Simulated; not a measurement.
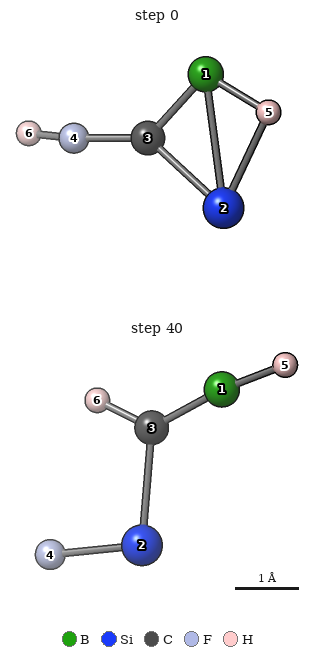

The structure of CH2BFSi before (top) and after (bottom) a relaxation, at one scale.

Style: ball-and-stick. Shown at a tilt.



The calculation used an electronic-structure code, RKS PBE-D4/def2-SVP. Set-up: force threshold 0.03 eV/Å; at most 250 steps.

Question: What changed between the two?

Answer: The largest move after the best rigid fit is that of F4, 1.71 Å. Largest moves by element: F 1.71 Å, Si 1.48 Å, H 1.45 Å, C 0.38 Å, B 0.27 Å. Among the contacts that change: Si2–H5 1.726 → 3.813 Å, F4–H6 0.910 → 2.593 Å, C3–F4 1.322 → 2.692 Å, Si2–F4 2.912 → 1.664 Å. New bonds form, among them: C3–H6 (2.22 → 1.10 Å), Si2–F4 (2.91 → 1.66 Å). Bonds break, among them: C3–F4 (1.32 → 2.69 Å), F4–H6 (0.91 → 2.59 Å), Si2–H5 (1.73 → 3.81 Å). Bond angles that change, for instance: C3–B1–H5 106.5° → 172.8°, B1–C3–Si2 84.5° → 119.3°. After 40 geometry steps the energy has fallen by 7.639 eV. Largest force component: 6.6 eV/Å at the start, 0.028 eV/Å at the end.

Time and hardware: a run of the calculation behind this (6 atoms in its input) took 39 s of wall time on 2 threads of Arm Neoverse V2. Launch command: `dft run in.yaml --threads 2 --pin off --events-out ev --progress --plain --max-ram 4352MiB`. The host was shared, and the program was a development build.
